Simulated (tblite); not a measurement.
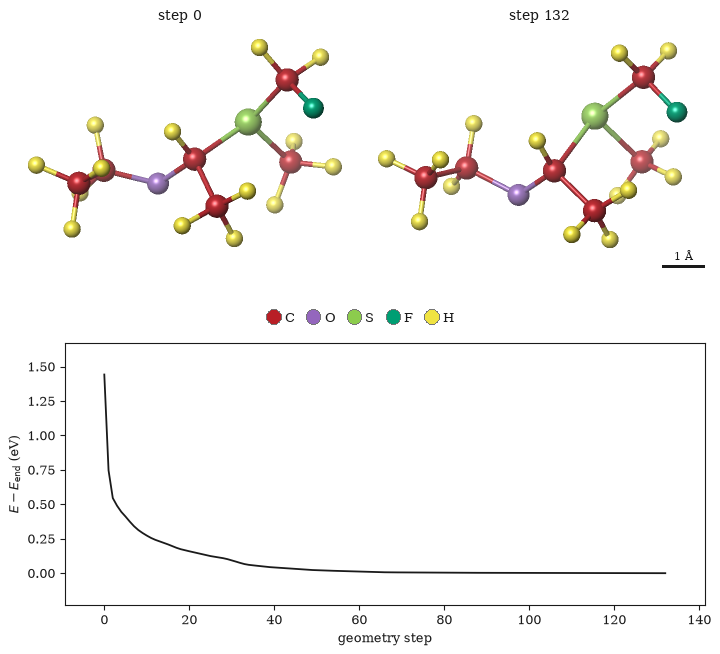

First and last geometry of a relaxation of C6H14FOS (charge +1), with the history of the run. A ball-and-stick model, seen from a free direction.

These are results of GFN2-xTB geometry optimisation, gas phase in tblite 0.8.0, not measurements. 

Read the history and describe the run.

It converged. After 132 geometry steps the energy has fallen by 1.442 eV. An H atom moves most after the best rigid fit: 0.81 Å. By element the largest moves are H 0.81 Å, O 0.49 Å, F 0.49 Å, C 0.45 Å, S 0.37 Å. Some distances before and after: C–S 1.763 → 2.059 Å, C–S 1.758 → 1.848 Å, C–O 1.361 → 1.437 Å, C–O 1.380 → 1.328 Å. Bond angles that change, for instance: C–S–C 114.5° → 101.2°, S–C–H 109.6° → 98.1°, O–C–S 114.1° → 102.9°. Among other motions, groups turn about C–O by about 35°, C–S by about 30°, C–O by about 20°. The run took 1.2 s on 1 thread of Arm Neoverse V1, on a shared host.

```
step  E − E(0), eV
   0        0.0000
   1       -0.6960
   2       -0.8971
   3       -0.9527
   4       -0.9971
   5       -1.0314
   6       -1.0680
   7       -1.1016
   8       -1.1289
   9       -1.1504
  10       -1.1694
  16       -1.2461
  23       -1.3048
  29       -1.3406
  36       -1.3888
  42       -1.4048
  49       -1.4195
  55       -1.4259
  61       -1.4318
  68       -1.4365
  74       -1.4376
  81       -1.4388
  87       -1.4397
  93       -1.4400
 100       -1.4407
 106       -1.4414
 113       -1.4417
 119       -1.4418
 126       -1.4422
 132       -1.4424
```
